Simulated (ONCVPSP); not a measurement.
# W: generating and testing an ONCV potential

Do these settings give a usable potential? It is generated, then checked for transferability, scattering, ghosts and hardness.

Program: ONCVPSP 4.0.1.1 (patched build). Reference atom: PBE, scalar-relativistic, spherical and spin-unpolarised. All values are calculated.

**1. The design**

The settings as typed:

- element: tungsten (W, Z = 74)
- type: optimised norm-conserving Vanderbilt (ONCV)
- frozen core: [Kr] 4d10
- valence charge: 28
- reference configuration: 4f14 5s2 5p6 5d4 6s2
- partial waves: 5s+6s: rc 1.95 bohr, ncon 4, nbas 8, qcut 7.7 1/bohr, 2 projectors; 5p: rc 1.75 bohr, ncon 4, nbas 8, qcut 8.7 1/bohr, 1 projector; 5d: rc 2.45 bohr, ncon 3, nbas 8, qcut 5.3 1/bohr, 3 projectors, debl 2.8 Ha; 4f: rc 1.10 bohr, ncon 4, nbas 8, qcut 18.2 1/bohr, local
- local potential: the f channel
- core correction: polynomial model core, fcfact 0.45

An earlier all-electron run gives the scale for the radii.

All-electron outer shells of the reference configuration (PBE, scalar-relativistic, ld1.x):

```tsv
shell	level (eV)	outermost node (bohr)	outermost maximum (bohr)
4d	-238.43	0.22	0.45
5s	-79.07	0.53	0.96
5p	-43.20	0.57	1.09
4f	-33.21	–	0.43
6s	-5.71	1.28	2.67
5d	-4.48	0.63	1.49
6p	-1.36	1.54	3.75
```

**2. Generation**

W.dat

```
# ATOM AND REFERENCE CONFIGURATION
# atsym  z   nc   nv     iexc    psfile
  W 74.00    9    5        4      upf
#
#   n    l    f
    1    0    2.00
    2    0    2.00
    2    1    6.00
    3    0    2.00
    3    1    6.00
    3    2   10.00
    4    0    2.00
    4    1    6.00
    4    2   10.00
    4    3   14.00
    5    0    2.00
    5    1    6.00
    5    2    4.00
    6    0    2.00
#
# PSEUDOPOTENTIAL AND OPTIMIZATION
# lmax
    3
#
#   l,   rc,      ep,       ncon, nbas, qcut
    0    1.95    0.00    4    8    7.70
    1    1.75    0.00    4    8    8.70
    2    2.45    0.00    3    8    5.30
    3    1.10    0.00    4    8   18.20
#
# LOCAL POTENTIAL
# lloc, lpopt,  rc(5),   dvloc0
    3    5    1.10    0.00
#
# VANDERBILT-KLEINMAN-BYLANDER PROJECTORs
# l, nproj, debl
    0    2    2.40
    1    1    2.40
    2    3    2.80
    3    0    0.50
#
# MODEL CORE CHARGE
# icmod, fcfact, rcfact
    1    0.45    0.00
#
# LOG DERIVATIVE ANALYSIS
# epsh1, epsh2, depsh
   -4.00    5.00    0.02
#
# OUTPUT GRID
# rlmax, drl
    6.00    0.01
#
# TEST CONFIGURATIONS
# ncnf
    4
# nvcnf
#   n    l    f
    5
    4    3   14.00
    5    0    2.00
    5    1    6.00
    5    2    4.00
    6    0    1.00
#
    5
    4    3   14.00
    5    0    2.00
    5    1    6.00
    5    2    4.00
    6    0    0.00
#
    5
    4    3   14.00
    5    0    2.00
    5    1    6.00
    5    2    3.00
    6    0    0.00
#
    6
    4    3   14.00
    5    0    2.00
    5    1    6.00
    5    2    3.00
    6    0    2.00
    6    1    1.00
#
```

Run with:

```console
$ oncvpsp.x < W.dat > W.out
```

Output in W.out (without the consistency checks and plot data):

```text
ONCVPSP  (Optimized Norm-Conservinng Vanderbilt PSeudopotential)
scalar-relativistic version 4.0.1.1, modified

#   n    l    f        energy (Ha)
    1    0    2.00    -2.5540165E+03
    2    0    2.00    -4.4081250E+02
    2    1    6.00    -3.8546869E+02
    3    0    2.00    -1.0152223E+02
    3    1    6.00    -8.5135760E+01
    3    2   10.00    -6.6302367E+01
    4    0    2.00    -2.0944040E+01
    4    1    6.00    -1.5570103E+01
    4    2   10.00    -8.7621447E+00
    4    3   14.00    -1.2203271E+00
    5    0    2.00    -2.9058909E+00
    5    1    6.00    -1.5876493E+00
    5    2    4.00    -1.6464925E-01
    6    0    2.00    -2.0995059E-01

Reference configufation results
  iterations    36
  all-electron total energy (Ha)   -1.61425134D+04

Begin loop to  construct optimized pseudo wave functions
and semi-local pseudopoentials for all angular momenta

Calculating optimized projector #   1

 for l=   0

    Fraction of norm inside rc  0.981567
    Optimizing pswf for qcut=   7.70 a_B^-1,  ecut=  29.64 Ha
    Residual kinetic energy error=  3.15D-08 Ha

    Energy error per electron        Cutoff
         Ha          eV             Ha
         0.01000     0.27211       12.24
         0.00100     0.02721       17.10
         0.00010     0.00272       20.82
         0.00001     0.00027       23.71

Calculating optimized projector #   2

 for l=   0

    Fraction of norm inside rc  0.108693
    Optimizing pswf for qcut=   7.70 a_B^-1,  ecut=  29.64 Ha
    Residual kinetic energy error=  8.12D-08 Ha

    Energy error per electron        Cutoff
         Ha          eV             Ha
         0.01000     0.27211        9.60
         0.00100     0.02721       16.38
         0.00010     0.00272       20.86
         0.00001     0.00027       24.32

Calculating optimized projector #   1

 for l=   1

    Fraction of norm inside rc  0.876023
    Optimizing pswf for qcut=   8.69 a_B^-1,  ecut=  37.80 Ha
    Residual kinetic energy error=  8.42D-08 Ha

    Energy error per electron        Cutoff
         Ha          eV             Ha
         0.01000     0.27211       10.03
         0.00100     0.02721       22.21
         0.00010     0.00272       27.53
         0.00001     0.00027       31.46

   Wellstate for l =  2  n =  8
     eigenvalue =   2.6354
     asymptotic potential =   3.1354
     half-point radius =  4.7931

   Wellstate for l =  2  n =  9
     eigenvalue =   5.4354
     asymptotic potential =   5.9354
     half-point radius =  4.1761

Calculating optimized projector #   1

 for l=   2

    Fraction of norm inside rc  0.724196
    Optimizing pswf for qcut=   5.30 a_B^-1,  ecut=  14.03 Ha
    Residual kinetic energy error=  1.21D-05 Ha

    Energy error per electron        Cutoff
         Ha          eV             Ha
         0.01000     0.27211        8.54
         0.00100     0.02721       10.78
         0.00010     0.00272       12.53
         0.00001     0.00027       14.99

Calculating optimized projector #   2

 for l=   2

    Fraction of norm inside rc  0.169612
    Optimizing pswf for qcut=   5.30 a_B^-1,  ecut=  14.03 Ha
    Residual kinetic energy error=  2.52D-04 Ha

    Energy error per electron        Cutoff
         Ha          eV             Ha
         0.01000     0.27211       10.48
         0.00100     0.02721       12.87
         0.00010     0.00272       18.32
         0.00001     0.00027       53.61

Calculating optimized projector #   3

 for l=   2

    Fraction of norm inside rc  0.130249
    Optimizing pswf for qcut=   5.30 a_B^-1,  ecut=  14.03 Ha
    Residual kinetic energy error=  3.97D-03 Ha

    Energy error per electron        Cutoff
         Ha          eV             Ha
         0.01000     0.27211       12.62
         0.00100     0.02721       18.51
         0.00010     0.00272       46.04
         0.00001     0.00027       68.56

Calculating optimized projector #   1

 for l=   3

    Fraction of norm inside rc  0.930233
    Optimizing pswf for qcut=  18.21 a_B^-1,  ecut= 165.83 Ha
    Residual kinetic energy error=  1.58D-07 Ha

    Energy error per electron        Cutoff
         Ha          eV             Ha
         0.01000     0.27211      113.46
         0.00100     0.02721      128.72
         0.00010     0.00272      140.95
         0.00001     0.00027      150.73

Construct Vanderbilt / Kleinmman-Bylander projectors

B matrix Hermiticity error, ll=   0
   1   2    3.5639E-04

  Orthonormal projector coefficients  3.6818E+01  1.1285E+00

B matrix Hermiticity error, ll=   2
   1   2    1.7739E-04
   1   3   -3.0557E-04
   2   3    1.9824E-04

  Orthonormal projector coefficients  2.0004E+01 -1.8880E+00 -6.4316E-01

Model core correction analysis
  based on d2Exc/dn_idn_j

d2excae - all-electron derivatives

   -2.513206D-02   -1.148822D-02   -8.033035D-03   -2.666156D-03
   -8.497784D-04
   -1.148795D-02   -2.865006D-02   -2.496425D-02   -1.050920D-02
   -1.513086D-03
   -8.033197D-03   -2.496847D-02   -2.511748D-02   -1.406323D-02
   -2.094056D-03
   -2.677558D-03   -1.058393D-02   -1.429941D-02   -1.466481D-02
   -4.813003D-03
   -8.723292D-04   -1.648385D-03   -2.586232D-03   -5.956037D-03
   -4.163980D-03

d2excps - pseudofunction derivatives with no core correction

   -4.459400D-02   -2.029303D-02   -1.137461D-02   -2.526001D-03
   -1.542256D-03
   -2.029305D-02   -2.536984D-02   -2.348070D-02   -9.728595D-03
   -1.384255D-03
   -1.137482D-02   -2.348484D-02   -2.528749D-02   -1.408496D-02
   -2.024739D-03
   -2.537406D-03   -9.803238D-03   -1.432114D-02   -1.551902D-02
   -4.870291D-03
   -1.564827D-03   -1.519487D-03   -2.516925D-03   -6.013331D-03
   -4.122983D-03

rms 2nd derivative error    4.793094E-03

Polynomial model core charge

d2excps - pseudofunction derivatives with core correction

   -2.825404D-02   -1.477471D-02   -9.391851D-03   -2.351912D-03
   -1.055882D-03
   -1.477454D-02   -2.253013D-02   -2.175367D-02   -9.484101D-03
   -1.174908D-03
   -9.392036D-03   -2.175778D-02   -2.413559D-02   -1.390159D-02
   -1.911736D-03
   -2.363314D-03   -9.558726D-03   -1.413775D-02   -1.548715D-02
   -4.856046D-03
   -1.078437D-03   -1.310132D-03   -2.403910D-03   -5.999056D-03
   -4.104590D-03

rms 2nd derivative error    1.974757E-03

Pseudoatom total energy -360.451945

Diagnostic tests using Vanderbilt-Kleinman-Bylander pseudopotentials
  1 or more projectors used as specified by nproj input data

   l    rcore       rmatch      e in        delta e   norm test  slope test

   0   1.9529618   2.0122580  -2.9058909   0.0000036   1.0002262   1.0002069
   0   1.9529618   2.0122580  -0.2099506   0.0000019   1.0000285   1.0000210

   1   1.7535983   1.8068413  -1.5876493  -0.0000036   0.9999954   1.0000026

   2   2.4514161   2.5258464  -0.1646492  -0.0000253   0.9999810   0.9998916
   2   2.4514161   2.5258464   2.6353507  -0.0000463   0.9990294   0.9990294
   2   2.4514161   2.5258464   5.4353508   0.0000090   1.0003852   1.0003852

   3   1.1063323   1.1399229  -1.2203271  -0.0000064   0.9999912   1.0000175

 Testing for bound ghosts
   n   l    E NL Schr. Eq   E Basis Diag.   E Cutoff

       0                      -22.976876     69.61  WARNING - GHOST(-)
   1   0       -2.905887       -2.902664     69.61
   2   0       -0.209949       -0.189009     69.61

       1                       -9.448617     72.73  WARNING - GHOST(-)
   2   1       -1.587653       -1.583531     72.73

   3   2       -0.164675       -0.163218     73.78

 Testing for highly-localized positive-energy ghosts
       l    <radius>/rc     E Basis Diag.   E Cutoff

       2        0.183307        2.595283     73.78  WARNING - GHOST(+)

Test configuration 0

   n   l     f        eae           eps        diff
   1   0  2.0000-2554.01648257
   2   0  2.0000 -440.81249975
   2   1  6.0000 -385.46869021
   3   0  2.0000 -101.52222840
   3   1  6.0000  -85.13576036
   3   2 10.0000  -66.30236720
   4   0  2.0000  -20.94403960
   4   1  6.0000  -15.57010256
   4   2 10.0000   -8.76214472
   4   3 14.0000   -1.22032709   -1.22033348   -6.39D-06
   5   0  2.0000   -2.90589091   -2.90588728    3.64D-06
   5   1  6.0000   -1.58764932   -1.58765290   -3.58D-06
   5   2  4.0000   -0.16464925   -0.16467452   -2.53D-05
   6   0  2.0000   -0.20995059   -0.20994871    1.87D-06

    Total energies and differences
      AE_ref= -1.61425134D+04  AE_tst= -1.61425134D+04  dif=  0.00D+00
      PS_ref= -3.60451945D+02  PS_tst= -3.60451945D+02  dif= -2.27D-13
      PSP excitation error=  2.27D-13

Test configuration 1

   n   l     f        eae           eps        diff
   1   0  2.0000-2554.29339267
   2   0  2.0000 -441.08744223
   2   1  6.0000 -385.74369191
   3   0  2.0000 -101.79738334
   3   1  6.0000  -85.41091876
   3   2 10.0000  -66.57739252
   4   0  2.0000  -21.21929772
   4   1  6.0000  -15.84531711
   4   2 10.0000   -9.03722917
   4   3 14.0000   -1.49534176   -1.49897780   -3.64D-03
   5   0  2.0000   -3.18114191   -3.18272763   -1.59D-03
   5   1  6.0000   -1.86379527   -1.86433224   -5.37D-04
   5   2  4.0000   -0.43098130   -0.43113351   -1.52D-04
   6   0  1.0000   -0.44766545   -0.44772922   -6.38D-05

    Total energies and differences
      AE_ref= -1.61425134D+04  AE_tst= -1.61421869D+04  dif=  3.26D-01
      PS_ref= -3.60451945D+02  PS_tst= -3.60125348D+02  dif=  3.27D-01
      PSP excitation error= -1.35D-04

Test configuration 2

   n   l     f        eae           eps        diff
   1   0  2.0000-2554.61257383
   2   0  2.0000 -441.40399517
   2   1  6.0000 -386.06033646
   3   0  2.0000 -102.11383988
   3   1  6.0000  -85.72738216
   3   2 10.0000  -66.89373317
   4   0  2.0000  -21.53583630
   4   1  6.0000  -16.16181158
   4   2 10.0000   -9.35356450
   4   3 14.0000   -1.81143461   -1.81987986   -8.45D-03
   5   0  2.0000   -3.49679521   -3.50057872   -3.78D-03
   5   1  6.0000   -2.17922323   -2.18061666   -1.39D-03
   5   2  4.0000   -0.73062511   -0.73104664   -4.22D-04

    Total energies and differences
      AE_ref= -1.61425134D+04  AE_tst= -1.61416107D+04  dif=  9.03D-01
      PS_ref= -3.60451945D+02  PS_tst= -3.59548729D+02  dif=  9.03D-01
      PSP excitation error= -5.30D-04

Test configuration 3

   n   l     f        eae           eps        diff
   1   0  2.0000-2555.09139038
   2   0  2.0000 -441.88462466
   2   1  6.0000 -386.54100199
   3   0  2.0000 -102.59157382
   3   1  6.0000  -86.20512918
   3   2 10.0000  -67.37199265
   4   0  2.0000  -22.01305344
   4   1  6.0000  -16.63916079
   4   2 10.0000   -9.83111873
   4   3 14.0000   -2.28795387   -2.29034776   -2.39D-03
   5   0  2.0000   -3.96754052   -3.96819917   -6.59D-04
   5   1  6.0000   -2.63955155   -2.63932427    2.27D-04
   5   2  3.0000   -1.14320517   -1.14204611    1.16D-03

    Total energies and differences
      AE_ref= -1.61425134D+04  AE_tst= -1.61406779D+04  dif=  1.84D+00
      PS_ref= -3.60451945D+02  PS_tst= -3.58616019D+02  dif=  1.84D+00
      PSP excitation error= -4.61D-04

Test configuration 4

   n   l     f        eae           eps        diff
   1   0  2.0000-2554.16206692
   2   0  2.0000 -440.96142457
   2   1  6.0000 -385.61749166
   3   0  2.0000 -101.66990286
   3   1  6.0000  -85.28342812
   3   2 10.0000  -66.45040927
   4   0  2.0000  -21.09160970
   4   1  6.0000  -15.71779604
   4   2 10.0000   -8.91010159
   4   3 14.0000   -1.36796813   -1.36039300    7.58D-03
   5   0  2.0000   -3.05114285   -3.04666349    4.48D-03
   5   1  6.0000   -1.72616521   -1.72354469    2.62D-03
   5   2  3.0000   -0.26936870   -0.26758201    1.79D-03
   6   0  2.0000   -0.27238785   -0.27175328    6.35D-04
   6   1  1.0000   -0.08749148   -0.08817340   -6.82D-04

    Total energies and differences
      AE_ref= -1.61425134D+04  AE_tst= -1.61423657D+04  dif=  1.48D-01
      PS_ref= -3.60451945D+02  PS_tst= -3.60305836D+02  dif=  1.46D-01
      PSP excitation error=  1.55D-03
```

Wall time 8.4 s (1 thread of Neoverse-N1, shared host).

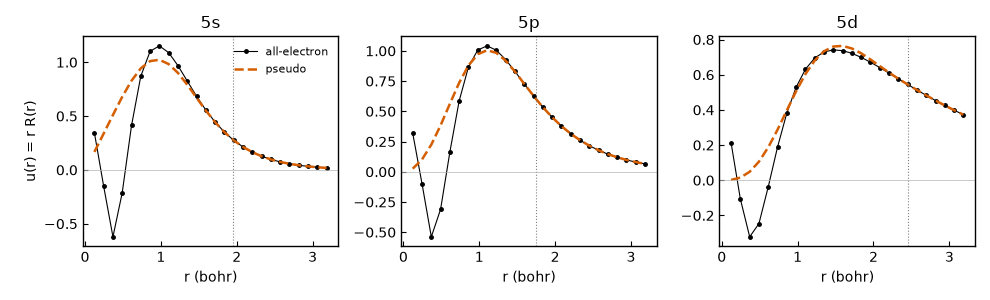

Bound waves of the atom and their pseudo partners (5s, 5p, 5d), with the matching radii dotted. The curves join 26 sampled radii, too few to resolve the innermost nodes.

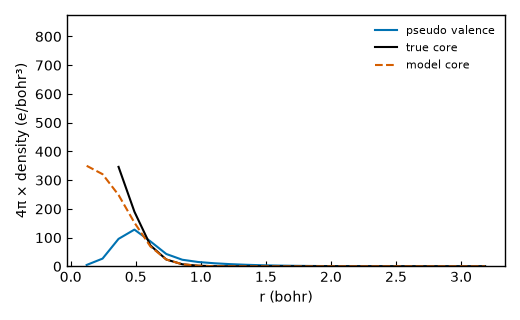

Valence density, true core and model core. The true core is left out near the nucleus, where the program caps it.

**3. Transferability, from the output's test configurations**

Excitation and ionisation energies from 4f14 5s2 5p6 5d4 6s2, with the error of the potential.

| valence configuration | charge | ΔE all-electron (eV) | error AE − PS (meV) |
| --- | --- | --- | --- |
| 4f14 5s2 5p6 5d4 6s1 | +1 | 8.883 | -3.7 |
| 4f14 5s2 5p6 5d4 6s0 | +2 | 24.563 | -14 |
| 4f14 5s2 5p6 5d3 6s0 | +3 | 49.946 | -13 |
| 4f14 5s2 5p6 5d3 6s2 6p1 | 0 | 4.018 | +42 |

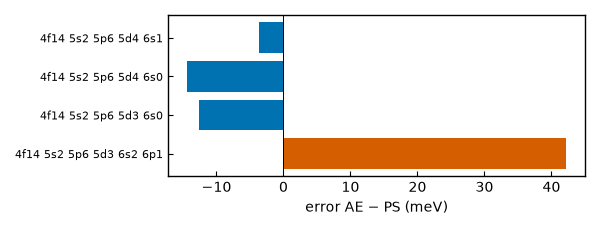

Error of the potential in each test configuration.

**4. Logarithmic derivatives**

Taken from the files of the generation run. The phase is arctan(r·R′/R) of the radial function R, unwrapped, with energies in Ha. A pole is an energy at which the radial function vanishes at the test radius. The pseudo phase is shifted by a multiple of π to meet the all-electron one at the reference energy. Levels narrower than the energy grid can be missing from the poles. The last column is the largest difference on the grid between −0.5 and +0.5 Ha.

| channel | radius (bohr) | reference (Ha) | poles AE | poles PS | window around the reference with phases within 0.05 rad (Ha) | largest difference near zero (rad) |
| --- | --- | --- | --- | --- | --- | --- |
| s | 1.98 | -0.21 | -2.75, 3.82 | -2.75, 3.71 | the whole range | 0.000 |
| p | 1.77 | -1.59 | -0.90 | -0.90 | below 1.3 | 0.009 |
| d | 2.48 | -0.16 | 0.23, 3.94 | 0.23, 2.54, 3.94 | below 2.5 | 0.002 |
| f | 1.12 | -1.22 | -0.62 | -0.55 | -1.6 to 0.0 | 0.064 |

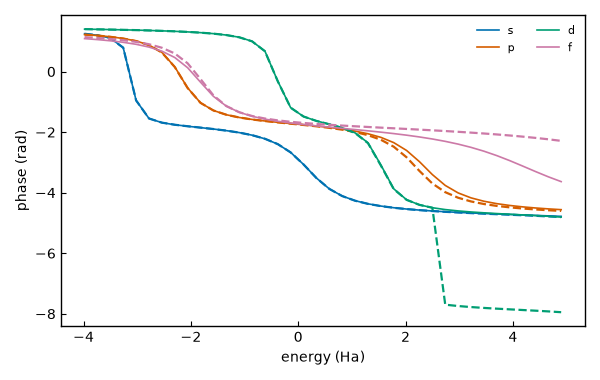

Phases by channel: all-electron solid, pseudo dashed.

**5. Convergence and ghost test**

Read off the output, the cutoffs (Ha) at which the residual kinetic energy of the hardest occupied pseudo-wave falls to 1 and 0.1 mHa per electron: 129 Ha and 141 Ha.

The program's own ghost test: GHOST(-) flagged for s at -625.2 eV, p at -257.1 eV; GHOST(+) flagged for d at 70.6 eV.

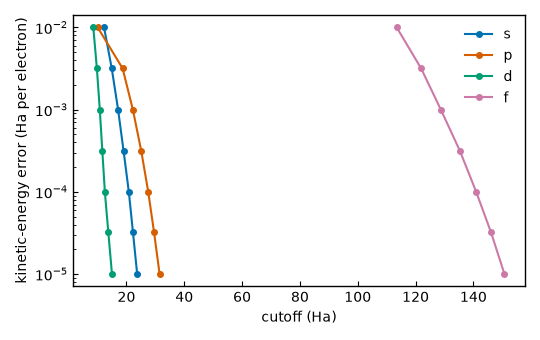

Convergence profile of the first projector's wave in each channel.

**6. Results**

```
                                                quantity                                  value
  cutoffs for 1 and 0.1 mHa per electron, occupied waves                      129 Ha and 141 Ha
                                            bound ghosts       s at -625.23 eV, p at -257.11 eV
                                          GHOST(+) flags                             d at 71 eV
                            largest test error (AE − PS)  +42 meV, for 4f14 5s2 5p6 5d3 6s2 6p1
largest phase difference near zero energy, channels read                              0.064 rad
 rms error of d²Exc/dn², without and with the model core                      4.79 and 1.97 mHa
```

**Reading.** It has a bound ghost (s, p), a state that the atom doesn't have, and that rules the file out. The worst unpolarised test, 4f14 5s2 5p6 5d3 6s2 6p1, is off by 42 meV on 4.0 eV; by total energies transferability rates as fair. By its cutoff, 129 Ha for the looser tolerance, it is very hard. At the looser tolerance the 4f wave is the slowest; 5p needs 22 Ha. Near zero energy the largest phase difference among the channels read is 0.06 rad, in the f channel. The program also flags highly localised states, GHOST(+) (d). These are tests on the free atom; a crystal test is still owed.
